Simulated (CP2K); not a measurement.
# Inner-shell spectrum of methyl acetate, part 3 of 3

Where do the core excitations of methyl acetate lie (C K edge), and which settings decide that?

CP2K 2026.2; core excitations of methyl acetate by linear-response TDDFT with core-valence separation.

So far. Step 5 (Another functional, C K edge): Against PBEh(45%) in aug-cc-pVDZ, the leading lines move by +4.04 eV (C1, to 288.96), +3.56 eV (C3, to 287.09) and +4.53 eV (C4, to 289.54); the strength of C1's goes from 0.0413 to 0.0616. The next line of C1 over the strength cut lies 1.66 eV higher, against 0.85. Step 7 (Full TDDFT, C K edge): Against PBEh(45%) in aug-cc-pVDZ, the leading lines stay where they were.

**8. Another input, C K edge**

Level of this step: core excitations by linear-response TDDFT with core-valence separation, all-electron GAPW, PBEh(45%) (CP2K).

In this try the input is made faulty on purpose, to show what that does.

File run.inp:

```
&GLOBAL
  PROJECT mol
  RUN_TYPE ENERGY
  PRINT_LEVEL LOW
  PREFERRED_DIAG_LIBRARY SCALAPACK
&END GLOBAL
&FORCE_EVAL
  &DFT
    BASIS_SET_FILE_NAME EMSL_BASIS_SETS
    POTENTIAL_FILE_NAME POTENTIAL
    AUTO_BASIS RI_XAS MEDIUM
    CHARGE 0
    &MGRID
      CUTOFF 300
      REL_CUTOFF 50
      NGRIDS 5
    &END MGRID
    &QS
      METHOD GAPW
    &END QS
    &POISSON
      PERIODIC NONE
      PSOLVER WAVELET
    &END POISSON
    &SCF
      SCF_GUESS ATOMIC
      EPS_SCF 1.0E-07
      MAX_SCF 60
    &END SCF
    &XC
      &XC_FUNCTIONAL
        &HYB_GGA_XC_PBEH
          _BETA 0.45
        &END HYB_GGA_XC_PBEH
      &END XC_FUNCTIONAL
      &HF
        FRACTION 0.45
        &MEMORY
          MAX_MEMORY 6000
        &END MEMORY
      &END HF
    &END XC
    &XAS_TDP
      &DONOR_STATES
        DEFINE_EXCITED BY_INDEX
        ATOM_LIST 1 3 4
        STATE_TYPES 1s 1s 1s
        N_SEARCH 5
        LOCALIZE
      &END DONOR_STATES
      TAMM_DANCOFF T
      N_EXCITED 30
      GRID C 150 200
      &KERNEL
        RI_REGION 3
        &XC_FUNCTIONAL
          &HYB_GGA_XC_PBEH
            _BETA 0.45
          &END HYB_GGA_XC_PBEH
        &END XC_FUNCTIONAL
        &EXACT_EXCHANGE
          FRACTION 0.45
        &END EXACT_EXCHANGE
      &END KERNEL
    &END XAS_TDP
    &LOCALIZE
    &END LOCALIZE
  &END DFT
  &SUBSYS
    &CELL
      ABC 7 7 7
      PERIODIC NONE
    &END CELL
    &TOPOLOGY
      &CENTER_COORDINATES
      &END CENTER_COORDINATES
    &END TOPOLOGY
    &COORD
      C     1.851201    0.258926    0.107485
      O     0.483275    0.165731    0.579841
      C    -0.437471   -0.119639   -0.389043
      C    -1.824054   -0.204293    0.196935
      O    -0.141717   -0.280179   -1.561067
      H     1.944755    1.060112   -0.636404
      H     2.448905    0.480775    0.996115
      H     2.163882   -0.689036   -0.347849
      H    -2.542105   -0.427022   -0.596948
      H    -2.086348    0.742778    0.686048
      H    -1.860323   -0.988153    0.964888
    &END COORD
    &KIND C
      BASIS_SET aug-cc-pVDZ
      POTENTIAL ALL
    &END KIND
    &KIND O
      BASIS_SET aug-cc-pVDZ
      POTENTIAL ALL
    &END KIND
    &KIND H
      BASIS_SET aug-cc-pVDZ
      POTENTIAL ALL
    &END KIND
  &END SUBSYS
&END FORCE_EVAL
```

Run with:

```bash
OMP_NUM_THREADS=4 cp2k.psmp -i run.inp -o run.out
```

Numbers of over 12 decimals in the logs are rounded to 6 here.

The log of the run:

```text
 [... SCF ...]
 *** WARNING in pw/ps_wavelet_methods.F:234 :: Density non-zero on the ***
 *** edges of the unit cell: wrong results in WAVELET solver           ***
 *** WARNING in pw/ps_wavelet_methods.F:234 :: Density non-zero on the ***
 *** edges of the unit cell: wrong results in WAVELET solver           ***
 *** WARNING in pw/ps_wavelet_methods.F:234 :: Density non-zero on the ***
 *** edges of the unit cell: wrong results in WAVELET solver           ***
 *** WARNING in pw/ps_wavelet_methods.F:234 :: Density non-zero on the ***
[...]
Mulliken population analysis retricted to the associated MO(s) yields:
                                                  Spin  MO index     charge
                                                     1         4      0.994
    Calculations done:
    First singlet XAS excitation energy (eV):                280.040296
  !===========================================================================!
  !     End of TDDFPT driven X-rays absorption spectroscopy calculations      !
  !===========================================================================!
 ENERGY| Total FORCE_EVAL ( QS ) energy [hartree]           -268.141967
[key lines of the parts left out:]
Total energy:                                              -268.141967
```

Run time: 26 s. Hardware: 4 threads of Arm Neoverse V1, shared host; peak memory 1.3 GiB; 86 s of CPU time.

The input has a fault: the box is far too small for the diffuse states. Against PBEh(45%) in aug-cc-pVDZ, the leading lines move by -3.92 eV (C1, to 281.00) and +0.03 eV (C3, to 283.56); the strength of C1's goes from 0.0413 to 0.0022, so the two may not be the same state. For C4 the rule picks another line of the list in the two runs, so no shift is given. The next line of C1 over the strength cut lies 3.90 eV higher, against 0.85.

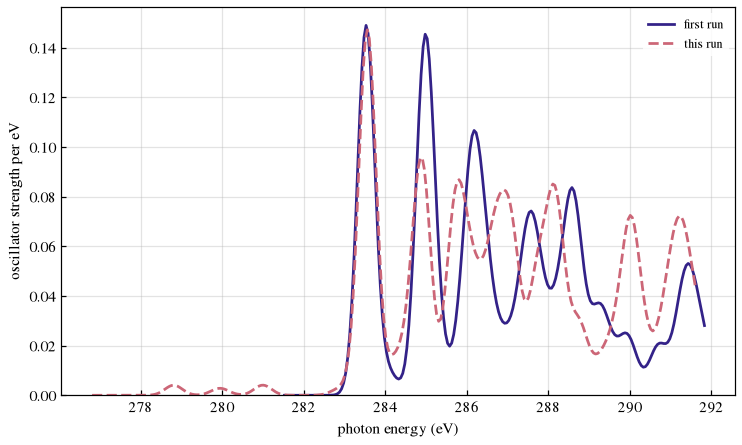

This run beside the first.

**9. The C K edge level by level**

| level | exact exchange (%) | C1 (eV) | C3 (eV) | C4 (eV) |
| --- | --- | --- | --- | --- |
| PBEh(45%) | 45 | 284.92 | 283.53 | 285.01* |
| PBEh(60%) | 60 | 288.96 | 287.09 | 289.54* |
| PBEh(45%) + GW2X | 45 | 291.63 | 290.24 | 291.56* |

Leading lines; a star marks one with a weaker line over the strength cut below it.

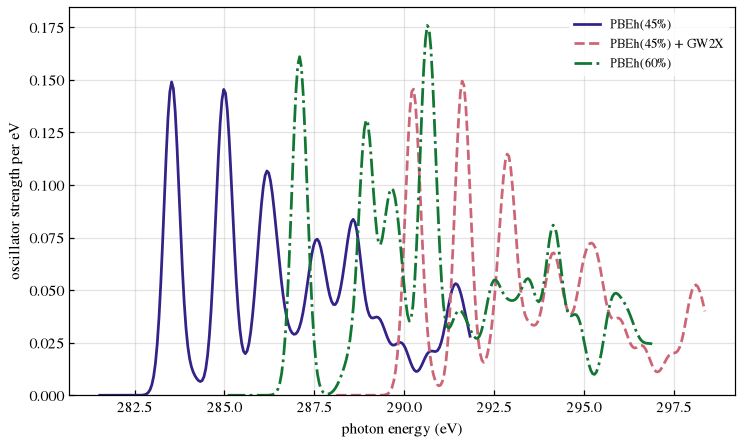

The spectrum at each level.

**10. Results**

- C 1s ionisation energy, PBEh(45%) + GW2X: C1 294.08, C3 296.44 and C4 292.80 eV
- C K edge, leading lines, PBEh(45%) + GW2X: C1 291.63 eV, C3 290.24 eV and C4 291.56 eV

At the C K edge the leading line of C1 moves from 284.9 eV (PBEh(45%)) to 289.0 eV (PBEh(60%)); with GW2X it lies at 291.6 eV (PBEh(45%)). At PBEh(45%) + GW2X the leading lines run from C3 (bonded to C and 2 O) to C1 (bonded to O and 3 H) over 1.39 eV. Lines are vertical, at one geometry, with no vibrational structure. GW2X ionisation energies and lines can be off by 1 to 2 eV either way, and a good line position may hide errors that cancel. These values hold no scalar relativity, about 0.1 eV for C 1s. Rydberg lines, and the discretised continuum above threshold, depend on the basis and the box.

[Banner, clock and machine lines of the logs are left out without a mark of their own.]

[Logs are printed without paths, hosts, clocks, repeated set-up lines and the standing remarks that a program may print on its own settings, such as how far it seeks lower states.]

[Hosts, paths, dates, database ids (printed as entryN), source tags and the programs' standing remarks are cut or masked in the printed files.]
